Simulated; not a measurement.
Wannier-function calculation, with input and output: Na₂IF

System: Na₂IF (4 atoms in the cell).
Method: DFT, PBE, plane waves, PAW.

The structure was built on a prototype by a generator; it need not be a known phase. The geometry comes from this level: r2SCAN.

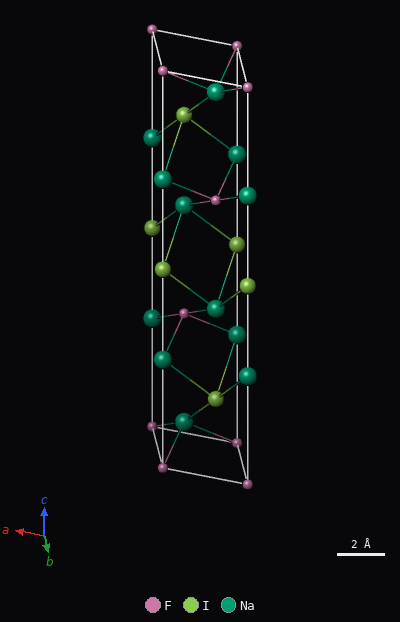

Figure 1. The structure as given in the input (ball-and-stick view of the cell 3 times as large as that of the calculation, set on its symmetry axes, seen at an oblique angle). An atom can appear more than once, as a periodic image.

Input:
```yaml
crystal:
  lattice:
    - [1.9984997355, 1.1538343603, 6.4127892864]
    - [-1.9984997355, 1.1538343603, 6.4127892864]
    - [0.0, -2.3076687206, 6.4127892864]
  atoms:
    - { symbol: F, position: [1.0, 0.0, 0.0] }
    - { symbol: I, position: [0.5, 0.5, 0.5] }
    - { symbol: Na, position: [0.2727987688, 0.2727987688, 0.2727987688] }
    - { symbol: Na, position: [0.7272012312, 0.7272012312, 0.7272012312] }
kpoints:
  mp_grid: { grid: [6, 6, 6] }
  band_path:
    path:
      - [[0.0, 0.0, 0.0], [0.5, 0.5, 0.5], [0.8117508339802, 0.1882491660198, 0.5]]
      - [[0.5, -0.1882491660198, 0.1882491660198], [0.5, 2.13794430402e-16, 2.286673265263e-16], [0.0, 0.0, 0.0], [0.3441245830099, -0.3441245830099, 1.150332763328e-17]]
      - [[0.6558754169901, -7.221561800807e-17, 0.3441245830099], [0.5, -2.799731217286e-16, 0.5], [0.0, 0.0, 0.0]]
    npoints: 10
hamiltonian:
  xc: pbe
scf:
  occupations: { method: fixed }
  n_extra_bands: 6
output:
  forces: false
  stress: false
  eigenvalues: true
  wannier:
    kmesh: [6, 6, 6]
    projections: [{ species: F, l: p, shell: 2 }, { species: I, l: p, shell: 5 }]
    minimise: true
    write_hr: true
    conv_tol: 1.0e-08
    max_iter: 3
```

Machine: 4 threads of Arm Neoverse V2, 24 GiB of memory available, shared host.

Launched with:
```bash
dft run input.yaml --threads 4 --pin off --max-ram 3686MiB --backend cpu --events-out ev --progress --plain --runs-dir out
```

The program's output:
```
Error: invalid value for `output.wannier.max_iter`: must be ≥ 5; got 3
```

Outcome:

| quantity | value |
| --- | --- |
| outcome | refused by the program |
| space group (tolerance 0.01 Å) | R-3m (166) |

What went wrong:

Some settings of this run were drawn to be unusual or wrong. The program refused the input: “invalid value for `output.wannier.max_iter`: must be ≥ 5; got 3”

Run time: the run behind this (4 atoms in its input) lasted 0.05 s of wall time on 4 threads of Arm Neoverse V2. The machine was shared, so the time is rough. The program was a development build.
